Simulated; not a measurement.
# What other settings do to the phonons of (MgS)1(BeTe)3 [001] superlattice, started as zinc blende, part 2 of 2

Aim: a phonon run on (MgS)1(BeTe)3 [001] superlattice, started as zinc blende at the usual settings, then tests of other inputs against it.

DFT PBEsol, scalar-relativistic, plane waves, PAW.

So far: Set-up; Linear response at the zone centre.

The structure was built from a prototype and need not be the compound's stable phase.

In doubt: the program warns that the response may not be converged on this k-mesh, which bears on the force constants and all frequencies.

## Step 2: Linear response at the zone centre (continued)

Without the LO-TO term. Patterns of degenerate modes are one choice out of their space. The modes at Γ (shares of kinetic energy by element, %):

```csv
mode,frequency (cm⁻¹),symmetry,Be %,Mg %,S %,Te %
1,0.0,acoustic,6,5,7,82
2,0.0,acoustic,6,5,7,82
3,0.0,acoustic,6,5,7,82
4,59.1,B1,3,10,2,86
5,60.7,B2,6,6,7,82
6,78.3,B1,7,1,5,87
7,84.9,B2,5,4,4,87
8,108.3,B2,1,36,31,33
9,111.0,A1,3,2,0,95
10,132.7,B1,19,0,63,17
11,134.6,A1,2,4,9,85
12,207.0,A1,3,14,56,27
13,239.1,B1,2,83,0,15
14,309.9,B1,76,1,23,0
15,334.7,B2,2,49,49,1
16,343.4,A1,2,72,23,3
17,430.7,B1,94,0,0,6
18,437.0,B2,94,0,0,5
19,449.2,B2,94,0,1,5
20,460.4,B1,94,0,0,6
21,464.8,B2,93,0,1,6
22,479.2,A1,92,2,1,4
23,514.4,A1,94,0,3,2
24,534.0,A1,99,0,1,1
```

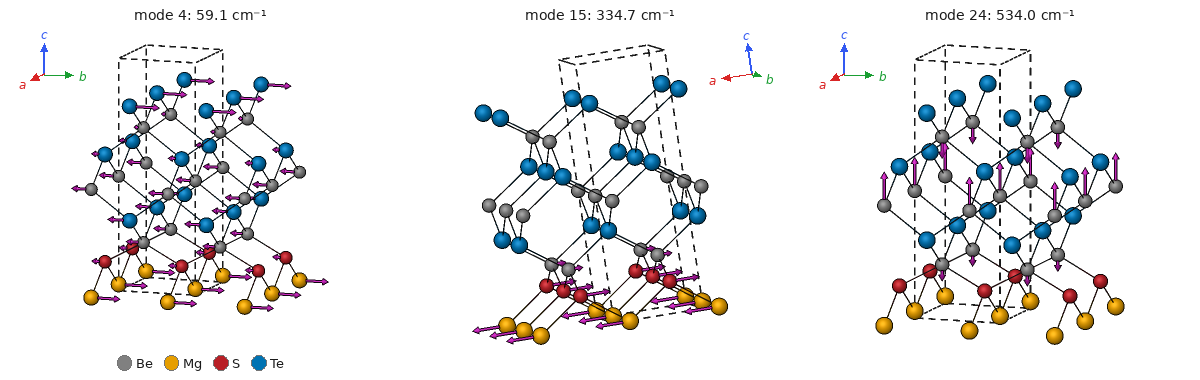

Displacement patterns of modes 4, 15 and 24 at Γ; arrows are exaggerated. 2×2×1 cells are drawn. Some periodic images of atoms are drawn too.

Before it was imposed, the acoustic sum rule was missed by 7.9e-5 eV/Å² and the charge sum rule by 0.020 e. Small misses are needed for a sound result but don't prove that mesh and cutoff are converged. The lowest optical mode is real, 59.1 cm⁻¹.

The log warns of the k mesh: “the force constants stand on the 8×8×2 k-mesh, whose period is 10.94 times the interband length at k = (0.0000, 0.0000, 0.0000), direct gap 1.312 eV, under 14: take them and everything formed from them as unconverged”.

## Step 3: Test: finite displacements in the unit cell alone

The change under test: finite displacements in the unit cell alone. Against the base run the input also has no field response, no Raman tensors and a cap on SCF iterations.

The input, input.yaml:

```yaml
crystal:
  lattice:
    - [2.815769412, 2.815769412, 0.0]
    - [-2.7740305192, 2.7740305192, 0.0]
    - [0.0, 0.0, 11.3701470863]
  atoms:
    - { symbol: Be, position: [0.5, 0.5, 0.2451878321] }
    - { symbol: Be, position: [0.0, 0.0, 0.4923533345] }
    - { symbol: Be, position: [0.5, 0.5, 0.7398319437] }
    - { symbol: Mg, position: [0.0, 0.0, 0.0269531679] }
    - { symbol: S, position: [0.5, 0.0, 0.1528825748] }
    - { symbol: Te, position: [0.0, 0.5, 0.3681349393] }
    - { symbol: Te, position: [0.5, 0.0, 0.6145744214] }
    - { symbol: Te, position: [0.0, 0.5, 0.8600817863] }
kpoints:
  mp_grid: { grid: [8, 8, 2] }
hamiltonian:
  xc: pbesol
scf:
  occupations: { method: fixed }
  max_iter: 60
output:
  eigenvalues: true
phonons:
  method: fd
```

On the command line:

```
$ dft run input.yaml --threads 4 --pin off --max-ram 14336MiB --backend cpu --events-out ev --progress --plain --runs-dir out
```

Numbers of over 12 decimals in the logs are rounded to 6 here.

What it wrote:

```text
Error: invalid value for `phonons.supercell`: required by the finite-displacement method on a deck with neither qmesh nor qpoints — the diagonal repeat sets the real-space truncation of the force constants; set supercell: [n1, n2, n3], or qmesh: [n1, n2, n3] to solve the wavevectors of that mesh each in its own smallest supercell, or method: dfpt for the supercell-free response
```

The job ended after 0.03 s (4 threads of Arm Neoverse N1, shared host; peak memory 0.03 GiB).

The input was rejected at the start.

The program's message: “Error: invalid value for `phonons.supercell`: required by the finite-displacement method on a deck with neither qmesh nor qpoints — the diagonal repeat sets the real-space truncation of the force cons …”

The fault put into the input: finite displacements without a supercell.

## Step 4: What came out

| Property | Result |
| --- | --- |
| highest optical mode at the zone centre (no LO-TO term), base | 534 cm⁻¹ |
| lowest optical zone-centre mode, base | 59.1 cm⁻¹ |

In words: With finite displacements in the unit cell alone the run was refused at the start: finite displacements without a supercell. With the field response the log warns that the k mesh is coarse for the force constants too, so the frequencies may not be converged. Spin-orbit coupling is left out, which can matter for the heavy elements here. The starting cell was built on a prototype and not taken from a measurement, so the phase need not exist. These are harmonic frequencies at zero temperature: anharmonic shifts, linewidths and thermal expansion are left out.

[Logs are printed without paths, hosts, clocks, repeated set-up lines and the standing remarks that a program may print on its own settings, such as how far it seeks lower states.]

[Hosts, paths, dates, database ids (printed as entryN), source tags and the programs' standing remarks are cut or masked in the printed files.]
